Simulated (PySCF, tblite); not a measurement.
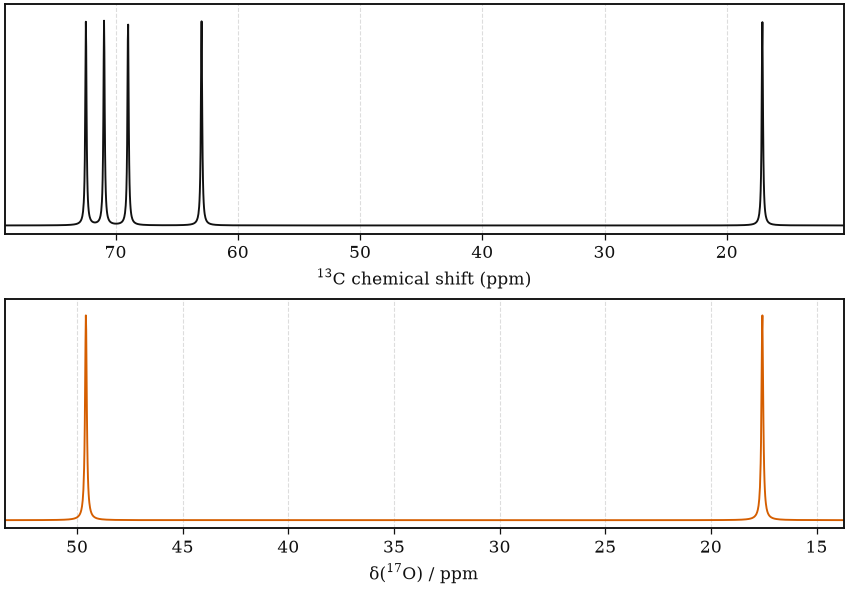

GIAO shifts, PBE0/pcSseg-1 with PySCF, at a GFN2-xTB geometry (a minimum by its frequencies), against TMS for ¹³C and H₂O for ¹⁷O computed at the same level (¹⁷O: a single water molecule, while the usual scale starts at liquid water and gives values some tens of ppm lower). Gas phase, fully decoupled, line heights follow the number of nuclei, widths are arbitrary (no quadrupolar broadening); values of one conformer, averaged over nuclei that symmetry or rotation about single bonds exchange, these motions taken as fast; other conformers aren't averaged in.

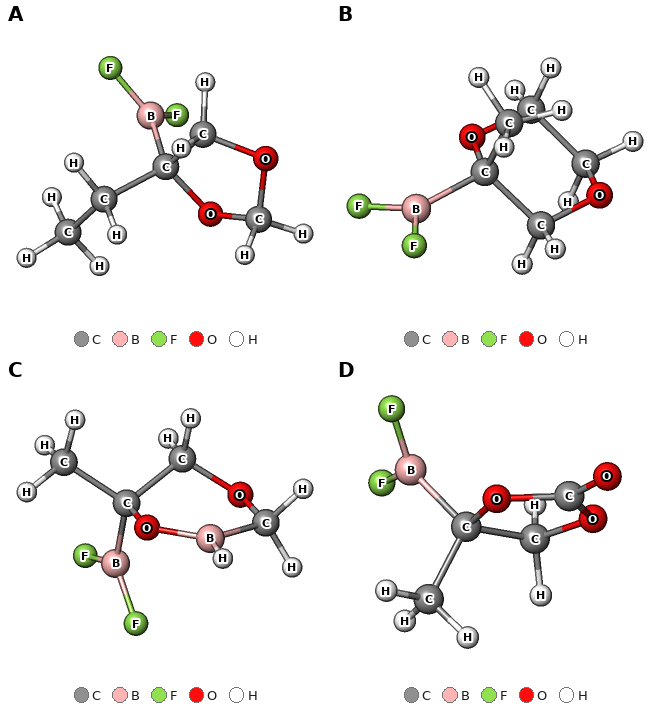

Which molecule was computed? The candidates are drawn in the second picture.

Answer. Structure B, C₅H₉BF₂O₂, SMILES C[C@]1(B(F)F)COCCO1. Its ¹³C signals: 72.4 (1 C), 70.9 (1 C), 69.0 (1 C), 63.0 (1 C), 17.1 (1 C) ppm. Its ¹⁷O signals: 49.6 (1 O), 17.6 (1 O) ppm.

Note: the tight-binding geometry is rougher than a DFT one and adds to the error.

Wall time of the runs with 15 to 19 atoms in the input: PBE0/pcSseg-1 NMR shielding in PySCF (4 runs), 39 to 64 s each. They ran on one thread of Arm Neoverse V1. Each time covers all that its run computed. The hosts were shared with other jobs.
